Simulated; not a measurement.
# AlFH4O: two geometries relaxed

Are the two ends of the reaction (ligand exchange) separate minima, and which lies lower? Each is relaxed from a guess. Meant to form: Al1–O5, H7–F2; to break: Al1–F2, H7–O5. The start is a guess near the saddle point, from which both ends are pulled out.

All numbers below are computed with an electronic-structure code (RKS PBE/6-31G*).

### 1 The starting structure

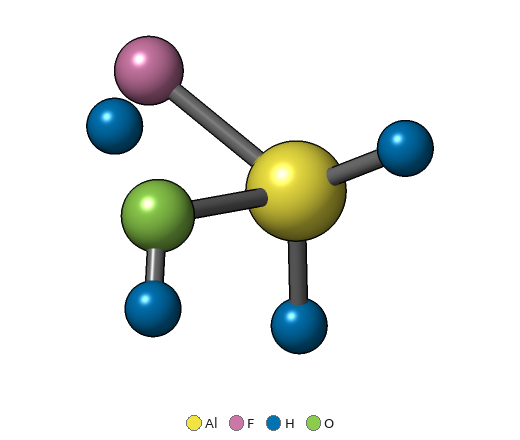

Start, viewed from a chosen angle; aluminium yellow, fluorine pink, hydrogen blue, oxygen green.

As a file:

```xyz
7

Al    0.0000    0.0000    0.0000
F     0.0000    0.0000    2.0400
H     1.3510    0.0000   -0.7800
H    -1.3510    0.0000   -0.7800
O     0.0869   -1.9720    0.6559
H    -0.4595   -2.5566    0.0397
H     0.0526   -1.1932    1.7520
```

### 2 A restrained relaxation towards end A

Springs on the bonds that form and break draw the guess towards this end; the thresholds are loose.

input.yaml reads:

```yaml
crystal:
  periodic: [false, false, false]
  atoms:
    - { symbol: Al, position_ang: [0.0, 0.0, 0.0] }
    - { symbol: F, position_ang: [0.0, 0.0, 2.04] }
    - { symbol: H, position_ang: [1.351, 0.0, -0.78] }
    - { symbol: H, position_ang: [-1.351, 0.0, -0.78] }
    - { symbol: O, position_ang: [0.0869, -1.972, 0.6559] }
    - { symbol: H, position_ang: [-0.4595, -2.5566, 0.0397] }
    - { symbol: H, position_ang: [0.0526, -1.1932, 1.752] }
basis:
  gaussian: { orbitals: "6-31G*" }
hamiltonian:
  xc: pbe
relax:
  f_tol: 0.15
  max_steps: 25
  restrain:
    - { distance: [0, 4], at: 2.98, k: 30.0 }
    - { distance: [6, 1], at: 2.12, k: 30.0 }
    - { distance: [0, 1], at: 1.69, k: 30.0 }
    - { distance: [6, 4], at: 1.01, k: 30.0 }
```

Launch:

```console
$ dft run input.yaml --threads 1 --pin off --max-ram 2048MiB --backend cpu --events-out ev --progress --plain --runs-dir out
```

Standard output:

```text
Warning: RAYON_NUM_THREADS=1 ignored (pool sized by the plan → 1); use --threads N
The last accepted step is kept in <dir> (removed where the run ends without a failure and the disk answers)
Engine: dft, aarch64-unknown-linux-gnu
Functional definition: PBE
  parameter kappa = 0.804
  parameter beta = 0.06672455060314922
  exchange = pbe_x(kappa = kappa, mu = beta*pi^2/3)
  correlation = pbe_c(beta = beta)
655 factors; their error is unknown
mean field evaluation 1: about -11411.1024 eV, gradient 5.7e1 eV
mean field evaluation 2: about -11336.1967 eV, gradient 1.6e2 eV
mean field evaluation 4: about -11416.4246 eV, gradient 1.7e1 eV
mean field evaluation 8: about -11416.9378 eV, gradient 1.4e-1 eV
mean field evaluation 16: about -11416.9148 eV, gradient 2.0e-5 eV
mean field -11416.91478682 eV, -419.5638797528 hartree, gradient 2.0e-5 eV, S^2 0.000000; 0 other end points of the search recorded, 0 dependent functions left out
the calculation of the forces begins
reference -11416.91483059 eV, -419.5638813613 hartree; 17, 17 occupied and 40, 40 virtual orbitals, 655 factors
relax step   1: F+E_penalty+E_count = -11416.91478682 eV  Δ(F+E_penalty+E_count) = +0.000e0 eV  max|allowed force component| = 2.849e0 eV/Å  E_restraint = 27.58953508 eV  max|allowed force component, restraints' pulls added| = 3.203e1 eV/Å  Δτ_max = 0.0000 Å  (25 SCF iters, accepted)
  distance Al 0 - O 4 = 2.0800 Å
  distance H 6 - F 1 = 1.2286 Å
  distance Al 0 - F 1 = 2.0400 Å
  distance H 6 - O 4 = 1.3450 Å
these checks for a lower state are left out or cut short: starts, cluster_reference, orbital_swaps, neighbouring_geometries, increment
655 factors; their error is unknown
mean field -11416.72031981 eV, -419.5567332222 hartree, gradient 1.6e-5 eV, S^2 0.000000; 0 other end points of the search recorded, 0 dependent functions left out
the calculation of the forces begins
reference -11416.72036358 eV, -419.5567348305 hartree; 17, 17 occupied and 40, 40 virtual orbitals, 655 factors
relax step   2: F+E_penalty+E_count = -11416.72031981 eV  Δ(F+E_penalty+E_count) = +1.945e-1 eV  max|allowed force component| = 2.495e0 eV/Å  E_restraint = 11.57166882 eV  max|allowed force component, restraints' pulls added| = 2.228e1 eV/Å  Δτ_max = 0.1949 Å  (30 SCF iters, accepted)
  distance Al 0 - O 4 = 2.3947 Å
  distance H 6 - F 1 = 1.5325 Å
  distance Al 0 - F 1 = 1.9217 Å
  distance H 6 - O 4 = 1.1831 Å
these checks for a lower state are left out or cut short: starts, cluster_reference, orbital_swaps, neighbouring_geometries, increment
655 factors; their error is unknown
mean field evaluation 32: about -11417.1360 eV, gradient 1.6e-5 eV
mean field -11417.13597261 eV, -419.5720081807 hartree, gradient 1.6e-5 eV, S^2 0.000000; 0 other end points of the search recorded, 0 dependent functions left out
the calculation of the forces begins
reference -11417.13601619 eV, -419.5720097822 hartree; 17, 17 occupied and 40, 40 virtual orbitals, 655 factors
relax step   3: F+E_penalty+E_count = -11417.13597261 eV  Δ(F+E_penalty+E_count) = -4.157e-1 eV  max|allowed force component| = 2.084e0 eV/Å  E_restraint = 3.08943748 eV  max|allowed force component, restraints' pulls added| = 9.976e0 eV/Å  Δτ_max = 0.1948 Å  (30 SCF iters, accepted)
  distance Al 0 - O 4 = 2.6395 Å
  distance H 6 - F 1 = 1.8475 Å
  distance Al 0 - F 1 = 1.8114 Å
  distance H 6 - O 4 = 1.0418 Å
these checks for a lower state are left out or cut short: starts, cluster_reference, orbital_swaps, neighbouring_geometries, increment
655 factors; their error is unknown
mean field -11417.60850530 eV, -419.5893734369 hartree, gradient 7.9e-6 eV, S^2 0.000000; 0 other end points of the search recorded, 0 dependent functions left out
the calculation of the forces begins
reference -11417.60854882 eV, -419.5893750360 hartree; 17, 17 occupied and 40, 40 virtual orbitals, 655 factors
relax step   4: F+E_penalty+E_count = -11417.60850530 eV  Δ(F+E_penalty+E_count) = -4.725e-1 eV  max|allowed force component| = 1.517e0 eV/Å  E_restraint = 0.08035313 eV  max|allowed force component, restraints' pulls added| = 2.903e0 eV/Å  Δτ_max = 0.1944 Å  (30 SCF iters, accepted)
  distance Al 0 - O 4 = 2.9179 Å
  distance H 6 - F 1 = 2.1329 Å
  distance Al 0 - F 1 = 1.6818 Å
  distance H 6 - O 4 = 0.9744 Å
these checks for a lower state are left out or cut short: starts, cluster_reference, orbital_swaps, neighbouring_geometries, increment
655 factors; their error is unknown
mean field -11417.86559103 eV, -419.5988211629 hartree, gradient 1.3e-5 eV, S^2 0.000000; 0 other end points of the search recorded, 0 dependent functions left out
the calculation of the forces begins
reference -11417.86563525 eV, -419.5988227881 hartree; 17, 17 occupied and 40, 40 virtual orbitals, 655 factors
relax step   5: F+E_penalty+E_count = -11417.86559103 eV  Δ(F+E_penalty+E_count) = -2.571e-1 eV  max|allowed force component| = 7.532e-1 eV/Å  E_restraint = 0.01825327 eV  max|allowed force component, restraints' pulls added| = 6.028e-1 eV/Å  Δτ_max = 0.1981 Å  (26 SCF iters, accepted)
  distance Al 0 - O 4 = 2.9522 Å
  distance H 6 - F 1 = 2.1335 Å
  distance Al 0 - F 1 = 1.6888 Å
  distance H 6 - O 4 = 0.9939 Å
these checks for a lower state are left out or cut short: starts, cluster_reference, orbital_swaps, neighbouring_geometries, increment
655 factors; their error is unknown
mean field -11417.91713774 eV, -419.6007154696 hartree, gradient 7.4e-6 eV, S^2 0.000000; 0 other end points of the search recorded, 0 dependent functions left out
the calculation of the forces begins
reference -11417.91718203 eV, -419.6007170973 hartree; 17, 17 occupied and 40, 40 virtual orbitals, 655 factors
relax step   6: F+E_penalty+E_count = -11417.91713774 eV  Δ(F+E_penalty+E_count) = -5.155e-2 eV  max|allowed force component| = 2.054e0 eV/Å  E_restraint = 0.00575386 eV  max|allowed force component, restraints' pulls added| = 2.093e0 eV/Å  Δτ_max = 0.1962 Å  (30 SCF iters, accepted)
  distance Al 0 - O 4 = 2.9646 Å
  distance H 6 - F 1 = 2.1278 Å
  distance Al 0 - F 1 = 1.6960 Å
  distance H 6 - O 4 = 1.0171 Å
these checks for a lower state are left out or cut short: starts, cluster_reference, orbital_swaps, neighbouring_geometries, increment
655 factors; their error is unknown
mean field -11418.00934242 eV, -419.6041039292 hartree, gradient 2.1e-5 eV, S^2 0.000000; 0 other end points of the search recorded, 0 dependent functions left out
the calculation of the forces begins
reference -11418.00938725 eV, -419.6041055765 hartree; 17, 17 occupied and 40, 40 virtual orbitals, 655 factors
relax step   7: F+E_penalty+E_count = -11418.00934242 eV  Δ(F+E_penalty+E_count) = -9.220e-2 eV  max|allowed force component| = 1.296e0 eV/Å  E_restraint = 0.01163768 eV  max|allowed force component, restraints' pulls added| = 1.199e0 eV/Å  Δτ_max = 0.1953 Å  (26 SCF iters, accepted)
  distance Al 0 - O 4 = 2.9536 Å
  distance H 6 - F 1 = 2.1176 Å
  distance Al 0 - F 1 = 1.6929 Å
  distance H 6 - O 4 = 1.0020 Å
these checks for a lower state are left out or cut short: starts, cluster_reference, orbital_swaps, neighbouring_geometries, increment
655 factors; their error is unknown
mean field evaluation 64: about -11417.8075 eV, gradient 8.1e0 eV
mean field -11418.05763902 eV, -419.6058787965 hartree, gradient 2.3e-5 eV, S^2 0.000000; 0 other end points of the search recorded, 0 dependent functions left out
the calculation of the forces begins
reference -11418.05768447 eV, -419.6058804669 hartree; 17, 17 occupied and 40, 40 virtual orbitals, 655 factors
relax step   8: F+E_penalty+E_count = -11418.05763902 eV  Δ(F+E_penalty+E_count) = -4.830e-2 eV  max|allowed force component| = 8.032e-1 eV/Å  E_restraint = 0.00818387 eV  max|allowed force component, restraints' pulls added| = 2.536e-1 eV/Å  Δτ_max = 0.2000 Å  (25 SCF iters, accepted)
  distance Al 0 - O 4 = 2.9610 Å
  distance H 6 - F 1 = 2.1199 Å
  distance Al 0 - F 1 = 1.6902 Å
  distance H 6 - O 4 = 0.9964 Å
these checks for a lower state are left out or cut short: starts, cluster_reference, orbital_swaps, neighbouring_geometries, increment
655 factors; their error is unknown
mean field -11418.05979824 eV, -419.6059581464 hartree, gradient 1.5e-5 eV, S^2 0.000000; 0 other end points of the search recorded, 0 dependent functions left out
the calculation of the forces begins
reference -11418.05984360 eV, -419.6059598132 hartree; 17, 17 occupied and 40, 40 virtual orbitals, 655 factors
relax step   9: F+E_penalty+E_count = -11418.05979824 eV  Δ(F+E_penalty+E_count) = -2.159e-3 eV  max|allowed force component| = 7.966e-1 eV/Å  E_restraint = 0.00855400 eV  max|allowed force component, restraints' pulls added| = 2.064e-1 eV/Å  Δτ_max = 0.0540 Å  (24 SCF iters, accepted)
  distance Al 0 - O 4 = 2.9616 Å
  distance H 6 - F 1 = 2.1199 Å
  distance Al 0 - F 1 = 1.6900 Å
  distance H 6 - O 4 = 0.9947 Å
these checks for a lower state are left out or cut short: starts, cluster_reference, orbital_swaps, neighbouring_geometries, increment
655 factors; their error is unknown
mean field -11418.06333071 eV, -419.6060879622 hartree, gradient 1.9e-5 eV, S^2 0.000000; 0 other end points of the search recorded, 0 dependent functions left out
the calculation of the forces begins
reference -11418.06337588 eV, -419.6060896221 hartree; 17, 17 occupied and 40, 40 virtual orbitals, 655 factors
relax step  10: F+E_penalty+E_count = -11418.06333071 eV  Δ(F+E_penalty+E_count) = -3.532e-3 eV  max|allowed force component| = 8.368e-1 eV/Å  E_restraint = 0.00879603 eV  max|allowed force component, restraints' pulls added| = 2.889e-2 eV/Å  Δτ_max = 0.0651 Å  (24 SCF iters, accepted)
  distance Al 0 - O 4 = 2.9614 Å
  distance H 6 - F 1 = 2.1207 Å
  distance Al 0 - F 1 = 1.6908 Å
  distance H 6 - O 4 = 0.9945 Å
655 factors; their error is unknown
mean field evaluation 96: about -11418.0633 eV, gradient 2.1e-3 eV
mean field -11418.06333071 eV, -419.6060879622 hartree, gradient 1.9e-5 eV, S^2 0.000000; 1 other end points of the search recorded, 0 dependent functions left out
the calculation of the forces begins
reference -11418.06337588 eV, -419.6060896221 hartree; 17, 17 occupied and 40, 40 virtual orbitals, 655 factors
Total energy: -11418.06337588 eV, -419.6060896221 hartree
Atom 0 at     0.054162     0.322738    -0.096629 Å, force     0.021888    -0.541936     0.125281 eV/Å
Atom 1 at    -0.051795     0.214966     1.587372 Å, force     0.000176    -0.008676     0.031063 eV/Å
Atom 2 at     1.490970     0.639013    -0.712144 Å, force     0.002109     0.007244    -0.000073 eV/Å
Atom 3 at    -1.333498     0.299780    -0.890609 Å, force     0.003241    -0.000451     0.007455 eV/Å
Atom 4 at     0.156033    -2.505358     0.776078 Å, force    -0.005303     0.836850     0.199639 eV/Å
Atom 5 at    -0.775390    -2.795971     0.700952 Å, force    -0.013891    -0.005405     0.009291 eV/Å
Atom 6 at     0.139518    -1.896968     1.562580 Å, force    -0.008219    -0.287626    -0.372656 eV/Å
Dipole moment:    -0.290501    -0.068425     0.019444 e Å
```

Wall time 15 s (1 thread of Arm Neoverse V2, shared host); peak memory 0.12 GiB.

The steps of the relaxation:

```
step  energy from step 1 (eV)  largest force component (eV/Å)
   1                   0.0000                          2.8488
   2                   0.1945                          2.4945
   3                  -0.2212                          2.0841
   4                  -0.6937                          1.5168
   5                  -0.9508                          0.7532
   6                  -1.0024                          2.0541
   7                  -1.0946                          1.2961
   8                  -1.1429                          0.8032
   9                  -1.1450                          0.7966
  10                  -1.1485                          0.8368
```

Step 1 is the start. Energies and forces in the table leave out the springs, which the log lists apart; the run stops on the force with the springs' pull added.

After: Bond lengths: Al1–F2 1.691 Å, Al1–H3 1.595 Å, Al1–H4 1.599 Å, O5–H6 0.979 Å, O5–H7 0.994 Å. Angles: F2–Al1–H3 117.0°, F2–Al1–H4 116.1°, H3–Al1–H4 126.4°, H6–O5–H7 103.1°.

Pairs that crossed the distance rule for bonds on the way: came closer O5–H7; moved apart Al1–O5.

### 3 End point A

It starts where the restrained run ended.

input.yaml reads:

```yaml
crystal:
  periodic: [false, false, false]
  atoms:
    - { symbol: Al, position_ang: [0.054162, 0.322738, -0.096629] }
    - { symbol: F, position_ang: [-0.051795, 0.214966, 1.587372] }
    - { symbol: H, position_ang: [1.49097, 0.639013, -0.712144] }
    - { symbol: H, position_ang: [-1.333498, 0.29978, -0.890609] }
    - { symbol: O, position_ang: [0.156033, -2.505358, 0.776078] }
    - { symbol: H, position_ang: [-0.77539, -2.795971, 0.700952] }
    - { symbol: H, position_ang: [0.139518, -1.896968, 1.56258] }
basis:
  gaussian: { orbitals: "6-31G*" }
hamiltonian:
  xc: pbe
relax:
  f_tol: 0.03
  max_steps: 50
```

Launch:

```console
$ dft run input.yaml --threads 1 --pin off --max-ram 2048MiB --backend cpu --events-out ev --progress --plain --runs-dir out
```

Standard output, cut to the lines that bear on the results:

```text
Warning: RAYON_NUM_THREADS=1 ignored (pool sized by the plan → 1); use --threads N
[...]
[... 1 set-up line as earlier in the session ...]
[...]
655 factors; their error is unknown
[...]
mean field -11418.06332096 eV, -419.6060876041 hartree, gradient 1.5e-5 eV, S^2 0.000000; 0 other end points of the search recorded, 0 dependent functions left out
[...]
reference -11418.06336552 eV, -419.6060892414 hartree; 17, 17 occupied and 40, 40 virtual orbitals, 655 factors
relax step   1: F+E_penalty+E_count = -11418.06332096 eV  Δ(F+E_penalty+E_count) = +0.000e0 eV  max|allowed force component| = 8.369e-1 eV/Å  Δτ_max = 0.0000 Å  (23 SCF iters, accepted)
[...]
relax step   7: F+E_penalty+E_count = -11418.64936212 eV  Δ(F+E_penalty+E_count) = -1.524e-3 eV  max|allowed force component| = 4.932e-2 eV/Å  Δτ_max = 0.0276 Å  (26 SCF iters, accepted)
[...]
mean field -11418.64975148 eV, -419.6276385282 hartree, gradient 1.3e-5 eV, S^2 0.000000; 1 other end points of the search recorded, 0 dependent functions left out
[...]
reference -11418.64979736 eV, -419.6276402143 hartree; 17, 17 occupied and 40, 40 virtual orbitals, 655 factors
Total energy: -11418.64979736 eV, -419.6276402143 hartree
Atom 0 at     0.055524    -0.038802     0.044470 Å, force     0.004453    -0.001674     0.017231 eV/Å
Atom 1 at    -0.032527     0.265994     1.727342 Å, force    -0.000907     0.004491    -0.011362 eV/Å
Atom 2 at     1.447496     0.320630    -0.657724 Å, force     0.002552     0.002143    -0.001885 eV/Å
Atom 3 at    -1.355823    -0.037065    -0.731194 Å, force    -0.004246    -0.003554    -0.001786 eV/Å
Atom 4 at     0.157675    -2.010111     0.602387 Å, force     0.029630     0.012643    -0.018947 eV/Å
Atom 5 at    -0.680943    -2.469883     0.385025 Å, force    -0.019801    -0.002532     0.009649 eV/Å
Atom 6 at     0.088597    -1.752562     1.557294 Å, force    -0.011681    -0.011516     0.007100 eV/Å
Dipole moment:    -0.254657    -0.693155     0.116029 e Å
```

It took 12 s on 1 thread of Arm Neoverse V2, shared host; peak memory 0.12 GiB.

Relaxation path:

```
step  energy from step 1 (eV)  largest force component (eV/Å)
   1                   0.0000                          0.8369
   2                  -0.1617                          0.8110
   3                  -0.3932                          1.0823
   4                  -0.5418                          0.5947
   5                  -0.5771                          0.3011
   6                  -0.5845                          0.1040
   7                  -0.5860                          0.0493
   8                  -0.5864                          0.0296
```

Step 1 is the start.

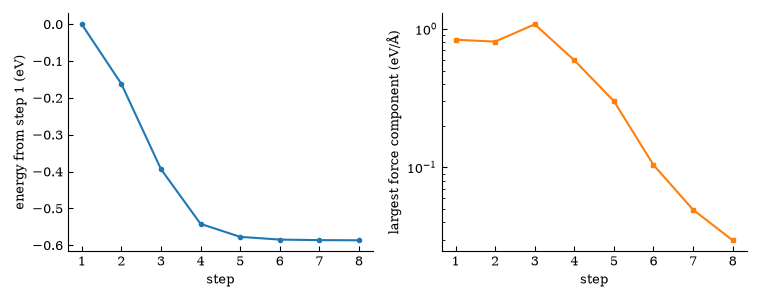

How energy and force went from step to step.

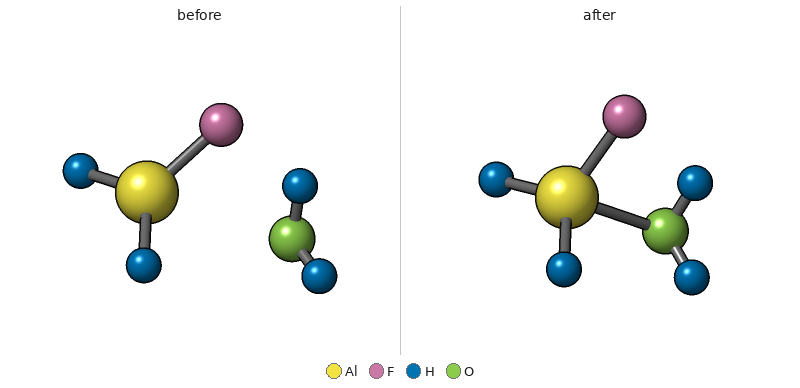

The structure before (left) and after (right), drawn at the same scale.

After: Bond lengths: Al1–F2 1.713 Å, Al1–H3 1.600 Å, Al1–H4 1.610 Å, Al1–O5 2.051 Å, O5–H6 0.981 Å, O5–H7 0.991 Å. Angles: F2–Al1–H3 115.9°, F2–Al1–H4 115.3°, F2–Al1–O5 84.6°, H3–Al1–H4 123.4°, H3–Al1–O5 107.0°, H4–Al1–O5 100.1°, Al1–O5–H6 110.3°, Al1–O5–H7 90.5°, H6–O5–H7 106.0°.

Pairs that crossed the distance rule for bonds on the way: came closer Al1–O5.

(Continued in part 2 of 2.)
